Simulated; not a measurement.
**C2H2Al (SMILES C#[C][AlH]) (doublet): density, localisation and related maps**

```xyz
5

C    -1.2231    1.4809    1.0651
C    -1.1484    2.6324    1.4387
Al   -1.4248   -0.2745    0.3330
H    -1.0760    3.6388    1.7784
H    -0.8348   -1.4970    1.1679
```

Geometry: B3LYP-D4/def2-TZVP.

The calculation used an electronic-structure code, isolated molecule in a Gaussian basis; Kohn-Sham density functional theory, functional PBE0.

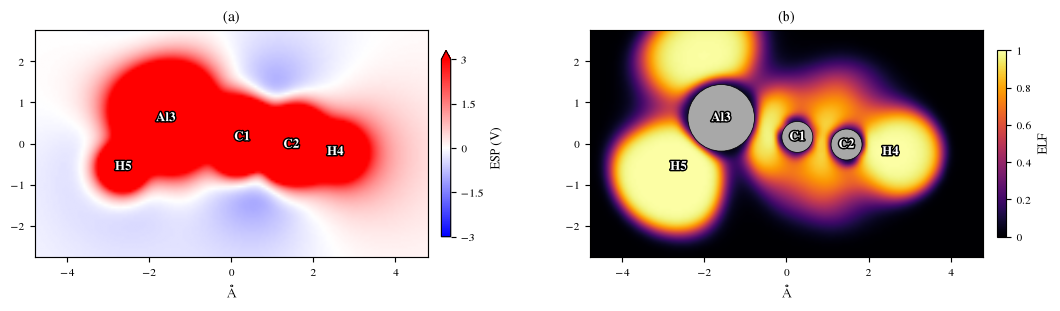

Figure 1. (a) molecular electrostatic potential; (b) electron localisation function on the molecular plane. Grey discs cover the atomic cores in the ELF map.

### Read the bonding off the picture.

Atoms in the plane: C, Al and H.
C–C (1.21 Å): the ELF peaks at about 0.90 between the atoms: a multiple bond.
C–Al (1.91 Å): the ELF peaks at about 0.95 between the atoms (a shared but strongly polarised pair).
C–H (1.06 Å): the ELF climbs to about 1 towards the hydrogen, as it does in any bond to H: a covalent bond by its length.
Al–H (1.59 Å): the ELF climbs to about 1 towards the hydrogen.
In this plane, outside the dense part of the molecule, the potential is most negative (−1.0 V) near C1.

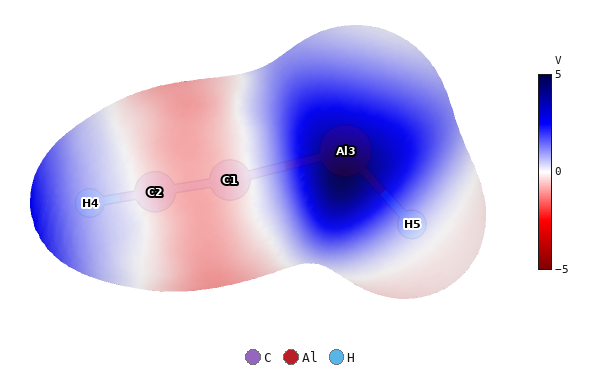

Figure 2. The electrostatic potential painted on the density surface at 0.004 e/bohr³, seen across its widest extent; red is negative and blue positive.

### Which sites attract a positive test charge, and which a negative one?

A positive charge is drawn to the negative regions and a negative charge to the positive ones. The most negative region (about −1.0 V) lies over C1 and C2, the most positive (about +4.8 V) over Al3.

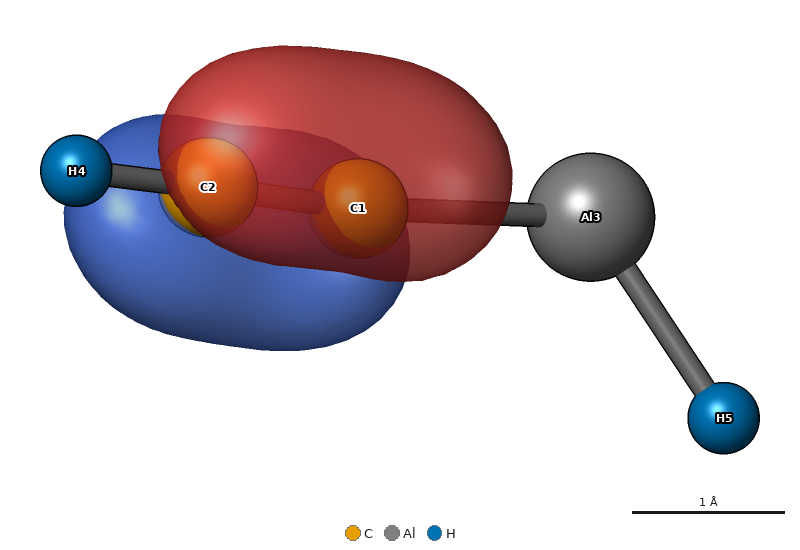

Figure 3. The HOMO−1 (α) at ±0.2 Å⁻³ᐟ² (red and blue are the two phases), seen at a tilt.

### What is the character of this orbital?

It lies mainly on C1 (about 45 %) and C2 (about 45 %); it changes sign across the molecular plane (π type); π-bonding across C1–C2. Its energy is −8.38 eV.

Cost: the run behind this (5 atoms in its input) took 1.8 s of wall time on 2 threads of Intel Xeon 6975P-C (Granite Rapids). Command: `dft run input.yaml --threads 2 --pin off --max-ram 4350MiB --events-out events.jsonl --progress --plain --runs-dir runs`. The host was shared, so the time is rough. The program was a development build.
